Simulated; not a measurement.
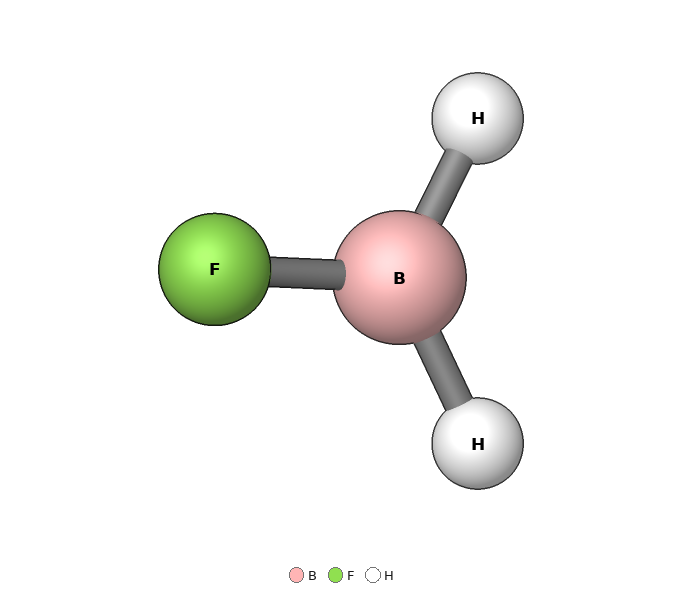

Ball-and-stick drawing of a structure.

Computed geometry: PBE0-D4/def2-TZVP optimisation.

**Count the atoms of each element.**

BFH2, 4 atoms: 1 boron, 1 fluorine and 2 hydrogen.

**Count the bonded pairs by element.**

2 B–H, 1 B–F. Sticks follow a distance rule.

**What is the point group of this geometry?**

C2v.

**How many atoms are distinct by symmetry?**

3: 1 B, 1 F, 2 H.

More results for the same structure follow; atom numbers are the same in all pictures, views and colours differ.

**Geometry**

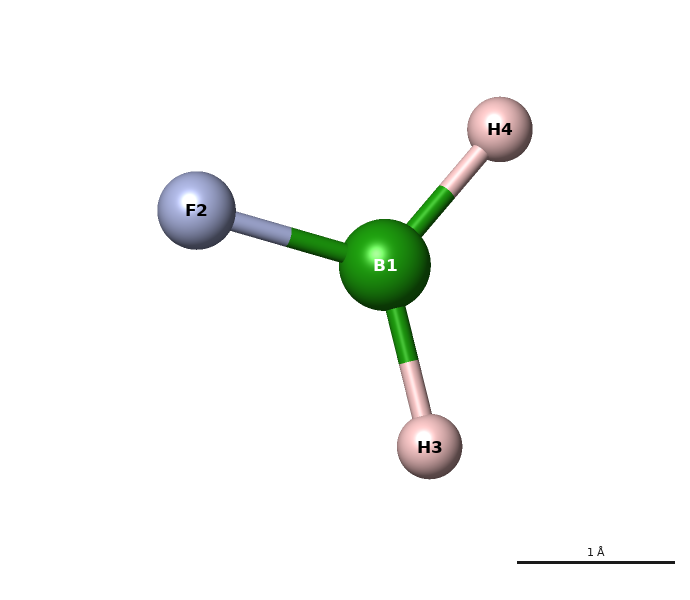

The atoms are numbered.

List the bonds and their lengths.

| bond | length (Å) |
| --- | --- |
| B1–F2 | 1.317 |
| B1–H3 | 1.198 |
| B1–H4 | 1.198 |

**Vibrations**

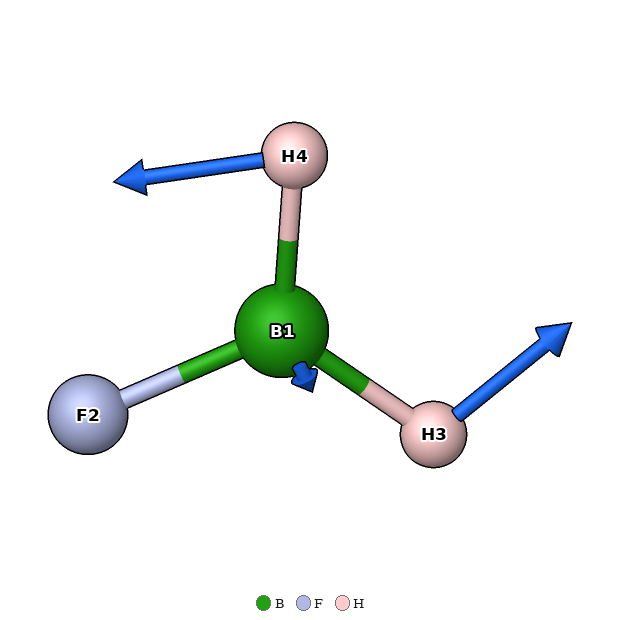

The arrows show one normal mode. Harmonic vibrations computed with RKS PBE0-D4/def2-TZVP at a stationary point of the same level.

**What kind of motion is it?**

Mostly F–B–H bending.

**At what wavenumber does it lie?**

1017 cm⁻¹; it is mode 1 of 6 counted from the lowest.

**Dipole moment**

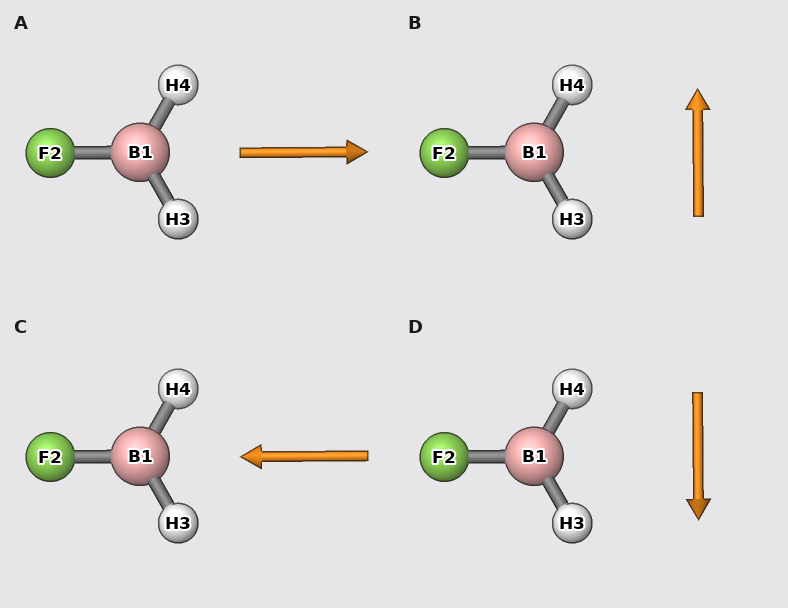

The same molecule four times, each with an arrow. Level of theory: RKS PBE0-D4/def2-TZVP.

**Which arrow points along the dipole moment, from the negative to the positive end?**

A. The dipole moment is 0.73 D; it points from the side of F2 to the side of H3, H4 (the outermost atoms at the two ends).

**Charges**

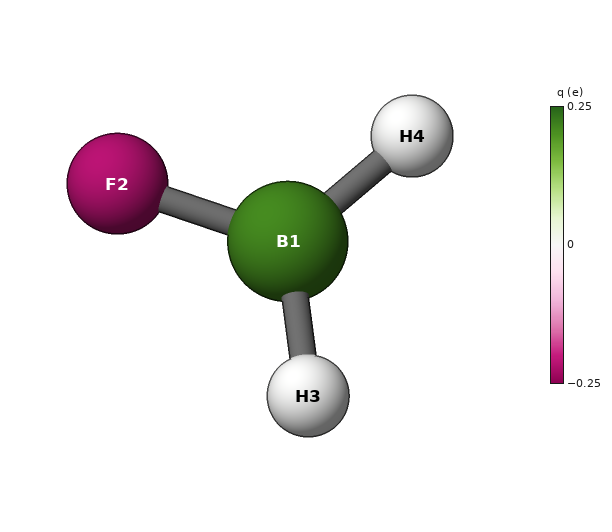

Atoms are coloured by their Mulliken charges. Properties computed with RKS PBE0-D4/def2-TZVP.

Give the Mulliken charges atom by atom.

```csv
atom,value (e)
B1,0.21
F2,−0.21
H3,0.00
H4,0.00
```

**Thermal motion**

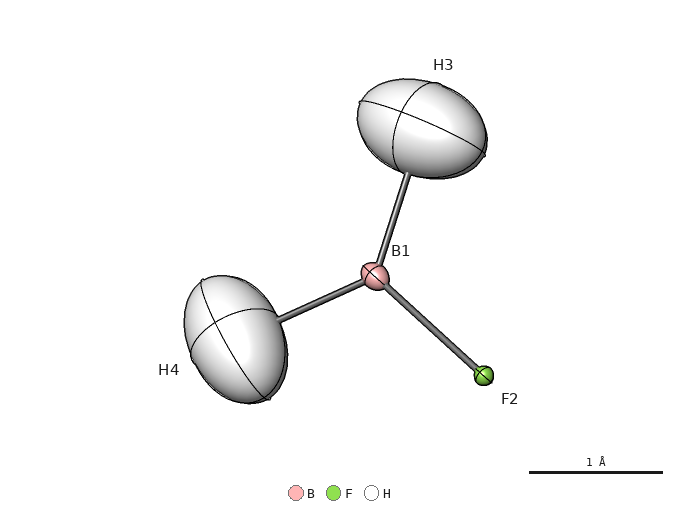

Displacement ellipsoids at the 50 % level, enlarged 3 times, from the internal vibrations of the free molecule (harmonic, no overall translation or rotation; no half-axis is drawn under 0.075 Å). Vibrations computed with RKS PBE0-D4/def2-TZVP. Temperature: 600 K.

**Which atom moves most?**

H3, H4, with U_eq = 0.0090 Å².

**Does H4 move more along its bond or across it?**

Across it: the root-mean-square amplitude is 0.080 Å along the bond and up to 0.120 Å across, since bending and torsion are softer than stretching.

Give the displacement parameters, one line for each set of equivalent atoms.

```
  atom  U_eq (Å²)   rms amplitudes (Å)
    B1    0.00056  0.021, 0.021, 0.028
    F2    0.00013  0.004, 0.008, 0.018
H3, H4     0.0090  0.078, 0.080, 0.120
```

Mulliken values depend strongly on the basis set and can even reverse the polarity of a bond.

Wall times with 4 atoms in the input: PBE0-D4/def2-TZVP relaxation, 2.6 s; PBE0-D4/def2-TZVP vibrational analysis, 3.7 s. They ran on 2 threads of Arm Neoverse V2. Launch command: `dft run in.yaml --threads 2 --pin off --events-out ev --progress --plain --max-ram 4352MiB`. Each time covers all that its run computed. The hosts were shared, and the program was a development build.
